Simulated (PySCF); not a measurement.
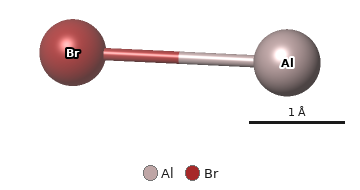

The input geometry (ball-and-stick view, seen at an oblique angle). Sticks mark near contacts.

# AlBr: NMR shielding calculation

- system: AlBr (Aluminum Monobromide)
- method: GIAO KT3/pcSseg-2 NMR shielding, non-relativistic, gas phase (PySCF 2.14.0)

The geometry comes from this level: PBE0-D3(BJ)/def2-TZVP.

Input
```
{"job": {"kind": "nmr", "xc": "KT3", "basis": "pcSseg-2", "pop": false}, "charge": 0, "multiplicity": 1}
Al     1.167827    -0.040201     0.006144
Br    -1.149534     0.011787    -0.016382
```

The first line tells a small driver script what to run in PySCF; the rest is the geometry in Å.

Launched with:
```bash
OMP_NUM_THREADS=1 python <driver script> task.json out
```

Output
```
coarse grid: 13688 points
cycle   1  E = -2827.8924192605  dE = -1.194e+00  |g| = 6.035e-01  |ddm| = 1.190e+00
cycle   2  E = -2827.8352524271  dE =  5.717e-02  |g| = 4.335e-01  |ddm| = 8.095e-01
cycle   3  E = -2827.8706635209  dE = -3.541e-02  |g| = 3.992e-01  |ddm| = 9.262e-01
cycle   4  E = -2827.9118857456  dE = -4.122e-02  |g| = 5.359e-02  |ddm| = 3.682e-01
cycle   5  E = -2827.9128299330  dE = -9.442e-04  |g| = 6.767e-03  |ddm| = 8.415e-02
cycle   6  E = -2827.9128394847  dE = -9.552e-06  |g| = 1.899e-03  |ddm| = 8.211e-03
final grid: 24968 points
cycle   7  E = -2827.9128689780  dE =  1.621e-06  |g| = 2.857e-03  |ddm| = 4.460e-03
cycle   8  E = -2827.9128628983  dE =  6.080e-06  |g| = 5.442e-03  |ddm| = 7.821e-03
cycle   9  E = -2827.9128716549  dE = -8.757e-06  |g| = 3.966e-04  |ddm| = 5.056e-03
cycle  10  E = -2827.9128716820  dE = -2.705e-08  |g| = 6.048e-05  |ddm| = 3.281e-04
cycle  11  E = -2827.9128716825  dE = -5.411e-10  |g| = 2.586e-06  |ddm| = 4.318e-05
```

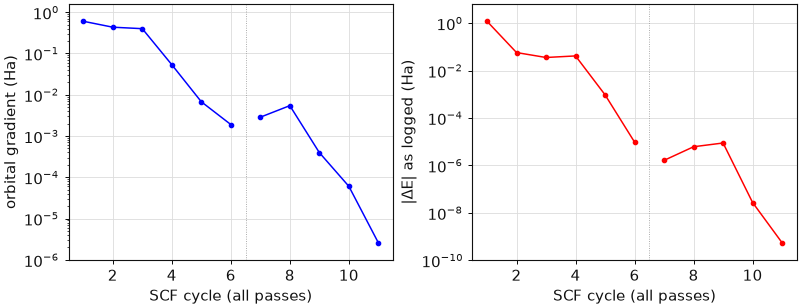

Convergence of the self-consistent field: orbital gradient and size of the energy change against the SCF cycle. The dotted line marks the change from a coarse to the final integration grid. The first 6 cycles use a coarse grid, the final grid takes over at cycle 7, and the field converges after 11 cycles in all.

```
converged SCF energy = -2827.9128716825

GIAO shielding tensors (ppm)
atom      isotropic    diamagn.    paramagn.     s11        s22        s33       span
  0 Al     429.029     791.632    -362.602    244.632    244.633    797.823    553.191
  1 Br    1783.216    3131.175   -1347.958   1108.108   1108.110   3133.431   2025.323
```

Key numbers

```csv
quantity,value
outcome,converged
total energy,−2827.912872 hartree
HOMO,−6.00 eV
LUMO,−2.43 eV
dipole moment,1.68 D
"isotropic shielding, Al",429.0 ppm
"isotropic shielding, Br",1783.2 ppm
hardware,"1 CPU thread, shared host"
wall time,6.1 s
peak memory,0.51 GiB
```

Notes

Spin–orbit coupling is left out, which matters for the heavy atoms.

Hardware: one thread of Arm Neoverse N1. The machine was shared with other jobs.
